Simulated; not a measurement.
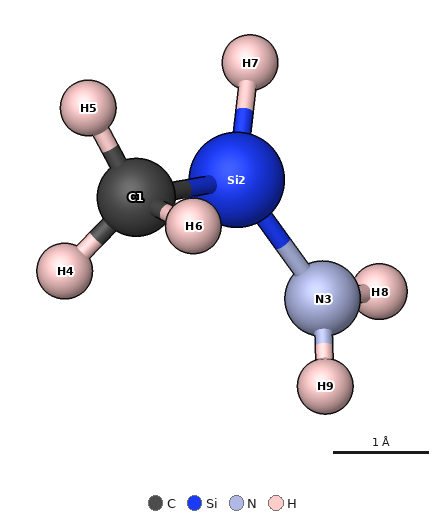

Fig. 1: The structure as given in the input (ball-and-stick view, seen at a tilt; atoms are numbered from 1 in the order of the input). Bond lengths as drawn: C–H 1.09 to 1.10 Å, C–Si 1.82 Å, H–N 1.01 Å, H–Si 1.47 Å and N–Si 1.64 Å.

CH$_{6}$NSi (charge +1): nudged elastic band

System: CH$_{6}$NSi, charge +1, SMILES C[SiH]=[NH2+].
Method: RKS PBE0/def2-TZVP.

It belongs to a series of runs on one base structure; here: band between the two ends. Figures and captions count atoms from 1; the log counts them from 0 in places.

**Input**
```yaml
crystal:
  periodic: [false, false, false]
  atoms:
    - { symbol: C, position_ang: [-0.783815, 0.820016, -0.820482] }
    - { symbol: Si, position_ang: [0.639824, -0.083379, -0.139398] }
    - { symbol: "N", position_ang: [0.494618, -1.01444, 1.206111] }
    - { symbol: H, position_ang: [-1.57547, 0.118091, -1.10285] }
    - { symbol: H, position_ang: [-0.485767, 1.392596, -1.701066] }
    - { symbol: H, position_ang: [-1.191977, 1.504519, -0.069748] }
    - { symbol: H, position_ang: [1.996385, -0.067014, -0.705355] }
    - { symbol: H, position_ang: [1.269866, -1.528507, 1.605895] }
    - { symbol: H, position_ang: [-0.363663, -1.141873, 1.726893] }
total_charge: 1
basis:
  gaussian: { orbitals: def2-TZVP }
hamiltonian:
  xc: pbe0
neb:
  order_check: false
  images: 8
  f_tol: 0.05
  max_iterations: 60
  initial_path: idpp
  climbing: false
  final_atoms:
    - { symbol: C, position_ang: [-0.78185369, 0.83867976, -0.80078393] }
    - { symbol: Si, position_ang: [0.65335446, 0.09736679, 0.03295107] }
    - { symbol: "N", position_ang: [0.48315873, -1.19314077, 1.0351118] }
    - { symbol: H, position_ang: [-1.51456177, 1.17963858, -0.06191454] }
    - { symbol: H, position_ang: [-1.27102367, 0.09800869, -1.44223424] }
    - { symbol: H, position_ang: [-0.47121922, 1.68809325, -1.41239091] }
    - { symbol: H, position_ang: [2.0400622, 0.56296441, -0.10762486] }
    - { symbol: H, position_ang: [1.26167378, -1.63000491, 1.51242518] }
    - { symbol: H, position_ang: [-0.39958982, -1.6415968, 1.24446043] }
```

Hardware: 2 threads of Arm Neoverse V2, 24 GiB of memory available, shared host.

Command:
```bash
dft run input.yaml --threads 2 --pin off --max-ram 3072MiB --backend cpu --events-out ev --progress --plain --runs-dir out
```

**The program's output**
```
Engine: dft, aarch64-unknown-linux-gnu
Functional definition: PBE0
  parameter a = 0.25
  parameter kappa = 0.804
  parameter beta = 0.06672455060314922
  exchange = (1 - a)*pbe_x(kappa = kappa, mu = beta*pi^2/3) + a*exact_x
  correlation = pbe_c(beta = beta)
867 factors; their error is unknown
mean field evaluation 1: about -10472.6974 eV, gradient 9.7e1 eV
mean field evaluation 2: about -10449.3318 eV, gradient 1.2e2 eV
mean field evaluation 4: about -10490.5552 eV, gradient 1.0e1 eV
mean field evaluation 8: about -10490.8252 eV, gradient 2.9e-1 eV
mean field evaluation 16: about -10490.8253 eV, gradient 8.0e-6 eV
mean field -10490.82531185 eV, -385.5307192738 hartree, gradient 8.0e-6 eV, S^2 0.000000; 0 other end points of the search recorded, 0 dependent functions left out
the calculation of the forces begins
reference -10490.82533945 eV, -385.5307202881 hartree; 16, 16 occupied and 119, 119 virtual orbitals, 867 factors
867 factors; their error is unknown
mean field evaluation 32: about -10490.8253 eV, gradient 8.2e-6 eV
mean field -10490.82527161 eV, -385.5307177948 hartree, gradient 8.2e-6 eV, S^2 0.000000; 0 other end points of the search recorded, 0 dependent functions left out
[... from here on the field's lines of each further geometry are left out, up to the last ...]
NEB iter   1: max|band force component| = 4.197e-1 eV/Å  barrier→ = 0.0067 eV  barrier← = 0.0066 eV  Δτ_max = 0.0495 Å  (254 SCF iters)
NEB iter   2: max|band force component| = 1.920e-1 eV/Å  barrier→ = 0.0000 eV  barrier← = 0.0000 eV  Δτ_max = 0.0199 Å  (239 SCF iters)
NEB iter   3: max|band force component| = 5.775e-2 eV/Å  barrier→ = 0.0000 eV  barrier← = 0.0000 eV  Δτ_max = 0.0079 Å  (240 SCF iters)
the calculation of the forces begins
reference -10490.83293976 eV, -385.5309995940 hartree; 16, 16 occupied and 119, 119 virtual orbitals, 867 factors
867 factors; their error is unknown
mean field evaluation 448: about -10490.8276 eV, gradient 3.9e-5 eV
mean field -10490.82757781 eV, -385.5308025462 hartree, gradient 3.9e-5 eV, S^2 0.000000; 1 other end points of the search recorded, 0 dependent functions left out
the calculation of the forces begins
reference -10490.82760560 eV, -385.5308035675 hartree; 16, 16 occupied and 119, 119 virtual orbitals, 867 factors
NEB iter   4: max|band force component| = 2.069e-2 eV/Å  barrier→ = 0.0000 eV  barrier← = 0.0000 eV  Δτ_max = 0.0000 Å  (457 SCF iters)
```

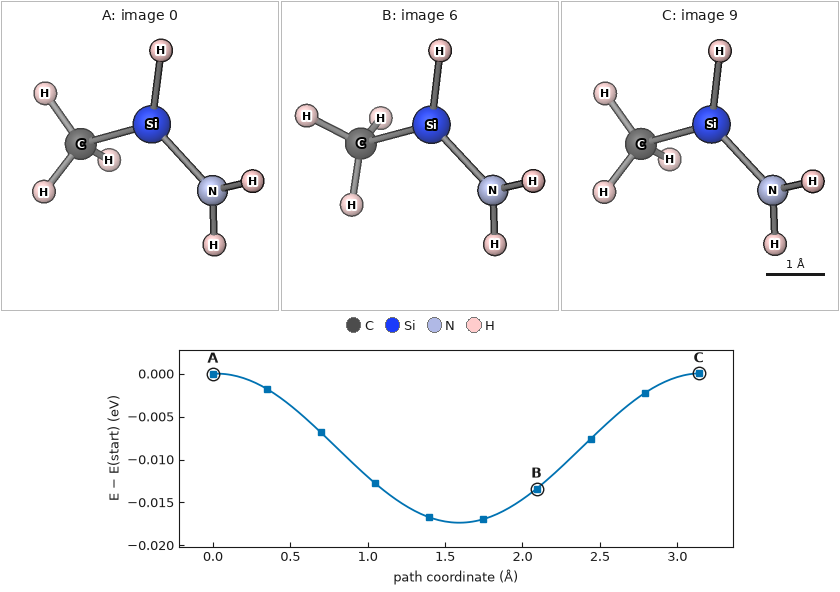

Fig. 2: Images of the last band (counted from 0; ball-and-stick, seen at a tilt) above the energy along the path; the line is a cubic interpolation that uses the forces. No image lies above both ends; the end is 0.000 eV above the start. The path is 3.14 Å long. The band converged in 4 iterations.

```
Total energy: -10490.82529953 eV, -385.5307188211 hartree
Atom 0 at    -0.789261     1.118974    -0.284427 Å, force    -0.017996     0.003765    -0.003023 eV/Å
Atom 1 at     0.637768     0.082068     0.154772 Å, force     0.012037    -0.003895    -0.000533 eV/Å
Atom 2 at     0.505968    -1.552764     0.247796 Å, force    -0.013769    -0.000202    -0.006420 eV/Å
Atom 3 at    -1.603572     0.965289     0.431339 Å, force     0.002283    -0.000237     0.000564 eV/Å
Atom 4 at    -1.160640     0.849940    -1.278931 Å, force     0.004787    -0.001854     0.001385 eV/Å
Atom 5 at    -0.508931     2.174187    -0.283646 Å, force     0.004769     0.001586     0.001896 eV/Å
Atom 6 at     1.984646     0.588524     0.452973 Å, force    -0.000258    -0.001614     0.000920 eV/Å
Atom 7 at     1.281196    -2.158025     0.487472 Å, force     0.004300     0.005751     0.002457 eV/Å
Atom 8 at    -0.347174    -2.068184     0.072652 Å, force     0.003849    -0.003300     0.002755 eV/Å
Dipole moment:     0.059538    -0.125336     0.023985 e Å
this run last wrote the band of iteration 4 to [file]
```

**The last band as extended XYZ (Å, eV, eV/Å)**
```
9
Properties=species:S:1:pos:R:3:forces:R:3 image=0 energy=-10490.82531
C    -0.7838    0.8200   -0.8205    0.0034  -0.0023   0.0028
Si    0.6398   -0.0834   -0.1394    0.0061   0.0028  -0.0067
N     0.4946   -1.0144    1.2061    0.0011  -0.0038   0.0062
H    -1.5755    0.1181   -1.1029   -0.0007  -0.0005  -0.0005
H    -0.4858    1.3926   -1.7011    0.0018   0.0008  -0.0009
H    -1.1920    1.5045   -0.0697   -0.0012   0.0003   0.0002
H     1.9964   -0.0670   -0.7054   -0.0092   0.0005   0.0017
H     1.2699   -1.5285    1.6059   -0.0037   0.0021  -0.0013
H    -0.3637   -1.1419    1.7269    0.0023   0.0001  -0.0016
9
Properties=species:S:1:pos:R:3:forces:R:3 image=1 energy=-10490.82708
C    -0.7769    0.8664   -0.7764   -0.0045   0.0067   0.0002
Si    0.6466   -0.0481   -0.1134    0.0147  -0.0043   0.0071
N     0.4751   -1.1228    1.1172   -0.0081   0.0065  -0.0029
H    -1.6204    0.1948   -0.9595   -0.0058   0.0000   0.0020
H    -0.5033    1.3702   -1.7059   -0.0045  -0.0038  -0.0065
H    -1.0973    1.6238   -0.0518    0.0025   0.0035  -0.0014
H     2.0293    0.0960   -0.5893    0.0032   0.0005   0.0027
H     1.2515   -1.6380    1.5128    0.0025  -0.0003  -0.0017
H    -0.4046   -1.3424    1.5664    0.0001  -0.0087   0.0005
9
Properties=species:S:1:pos:R:3:forces:R:3 image=2 energy=-10490.83215
C    -0.7751    0.9114   -0.7231   -0.0058   0.0091  -0.0026
Si    0.6490   -0.0142   -0.0799    0.0192  -0.0062   0.0106
N     0.4649   -1.2245    1.0154   -0.0149   0.0085  -0.0035
H    -1.6597    0.2765   -0.8106   -0.0068   0.0010   0.0051
H    -0.5322    1.3443   -1.6967   -0.0068  -0.0071  -0.0068
H    -1.0082    1.7351   -0.0372    0.0048   0.0046  -0.0031
H     2.0459    0.2461   -0.4535    0.0039   0.0016   0.0047
H     1.2423   -1.7448    1.4022    0.0047   0.0010  -0.0033
H    -0.4269   -1.5298    1.3833    0.0016  -0.0125  -0.0010
9
Properties=species:S:1:pos:R:3:forces:R:3 image=3 energy=-10490.83805
C    -0.7777    0.9554   -0.6596   -0.0020   0.0070  -0.0032
Si    0.6473    0.0175   -0.0389    0.0182  -0.0045   0.0133
N     0.4635   -1.3172    0.9005   -0.0173   0.0060  -0.0004
H    -1.6925    0.3601   -0.6555   -0.0078   0.0016   0.0039
H    -0.5716    1.3137   -1.6724   -0.0076  -0.0063  -0.0066
H    -0.9276    1.8372   -0.0245    0.0043   0.0035  -0.0026
H     2.0473    0.3788   -0.3000    0.0034   0.0006   0.0035
H     1.2426   -1.8466    1.2715    0.0063   0.0031  -0.0050
H    -0.4314   -1.6988    1.1790    0.0024  -0.0110  -0.0029
9
Properties=species:S:1:pos:R:3:forces:R:3 image=4 energy=-10490.84203
C    -0.7836    0.9975   -0.5856    0.0015   0.0019  -0.0043
Si    0.6432    0.0463    0.0090    0.0123  -0.0003   0.0125
N     0.4703   -1.3978    0.7721   -0.0175   0.0014   0.0022
H    -1.7182    0.4423   -0.4936   -0.0048   0.0016   0.0009
H    -0.6225    1.2778   -1.6320   -0.0059  -0.0021  -0.0035
H    -0.8581    1.9283   -0.0109    0.0022   0.0005  -0.0007
H     2.0373    0.4885   -0.1310    0.0023  -0.0011   0.0001
H     1.2517   -1.9397    1.1192    0.0068   0.0048  -0.0054
H    -0.4202   -1.8433    0.9528    0.0030  -0.0065  -0.0019
9
Properties=species:S:1:pos:R:3:forces:R:3 image=5 energy=-10490.84229
C    -0.7918    1.0342   -0.5053   -0.0010   0.0039  -0.0001
Si    0.6376    0.0713    0.0636    0.0134  -0.0074  -0.0034
N     0.4843   -1.4610    0.6346   -0.0181  -0.0017  -0.0030
H    -1.7364    0.5185   -0.3261   -0.0025  -0.0003  -0.0018
H    -0.6857    1.2331   -1.5783    0.0015   0.0012   0.0007
H    -0.8005    2.0049    0.0021   -0.0043   0.0005   0.0022
H     2.0190    0.5719    0.0501    0.0016  -0.0006   0.0007
H     1.2689   -2.0174    0.9503    0.0066   0.0076  -0.0002
H    -0.3954   -1.9555    0.7089    0.0028  -0.0031   0.0049
9
Properties=species:S:1:pos:R:3:forces:R:3 image=6 energy=-10490.83871
C    -0.8017    1.0624   -0.4249   -0.0013   0.0071  -0.0038
Si    0.6313    0.0892    0.1174    0.0200  -0.0115  -0.0036
N     0.5050   -1.5052    0.4915   -0.0178   0.0019  -0.0070
H    -1.7461    0.5863   -0.1558   -0.0070  -0.0021  -0.0047
H    -0.7615    1.1779   -1.5151    0.0038   0.0041   0.0004
H    -0.7533    2.0649    0.0107   -0.0089   0.0003   0.0076
H     1.9924    0.6285    0.2415    0.0036  -0.0018  -0.0014
H     1.2923   -2.0721    0.7805    0.0062   0.0071   0.0022
H    -0.3583   -2.0318    0.4541    0.0015  -0.0051   0.0102
9
Properties=species:S:1:pos:R:3:forces:R:3 image=7 energy=-10490.83291
C    -0.8132    1.0815   -0.3502   -0.0038   0.0073  -0.0065
Si    0.6238    0.0995    0.1682    0.0210  -0.0104  -0.0001
N     0.5323   -1.5306    0.3487   -0.0169   0.0060  -0.0073
H    -1.7480    0.6486    0.0127   -0.0067  -0.0032  -0.0052
H    -0.8493    1.1135   -1.4461    0.0044   0.0057  -0.0001
H    -0.7152    2.1084    0.0110   -0.0088   0.0000   0.0091
H     1.9560    0.6574    0.4386    0.0046  -0.0022  -0.0032
H     1.3213   -2.1041    0.6194    0.0052   0.0049   0.0025
H    -0.3078   -2.0741    0.1975    0.0010  -0.0081   0.0108
9
Properties=species:S:1:pos:R:3:forces:R:3 image=8 energy=-10490.82758
C    -0.8272    1.0920   -0.2820   -0.0010   0.0029  -0.0055
Si    0.6137    0.1026    0.2152    0.0164  -0.0067  -0.0001
N     0.5667   -1.5395    0.2090   -0.0117   0.0053  -0.0058
H    -1.7422    0.7080    0.1771   -0.0067  -0.0016  -0.0026
H    -0.9468    1.0436   -1.3706    0.0026   0.0039  -0.0011
H    -0.6852    2.1366    0.0032   -0.0067   0.0022   0.0073
H     1.9066    0.6602    0.6354    0.0035  -0.0017  -0.0017
H     1.3565   -2.1168    0.4691    0.0034   0.0031   0.0025
H    -0.2421   -2.0866   -0.0565    0.0002  -0.0074   0.0071
9
Properties=species:S:1:pos:R:3:forces:R:3 image=9 energy=-10490.82527
C    -0.7893    1.1190   -0.2844   -0.0180   0.0038  -0.0030
Si    0.6378    0.0821    0.1548    0.0120  -0.0039  -0.0005
N     0.5060   -1.5528    0.2478   -0.0138  -0.0002  -0.0064
H    -1.6036    0.9653    0.4313    0.0023  -0.0002   0.0006
H    -1.1606    0.8499   -1.2789    0.0048  -0.0019   0.0014
H    -0.5089    2.1742   -0.2836    0.0048   0.0016   0.0019
H     1.9846    0.5885    0.4530   -0.0003  -0.0016   0.0009
H     1.2812   -2.1580    0.4875    0.0043   0.0058   0.0025
H    -0.3472   -2.0682    0.0727    0.0038  -0.0033   0.0028
```

**Key numbers**

```tsv
quantity	value
outcome	converged
highest image above the start	0.000 eV
highest image above the end	0.000 eV
wall time	63 s (CPU time 2 min)
peak memory	0.23 GiB
```

Whether the highest image is a saddle point, and of what order, was not checked.
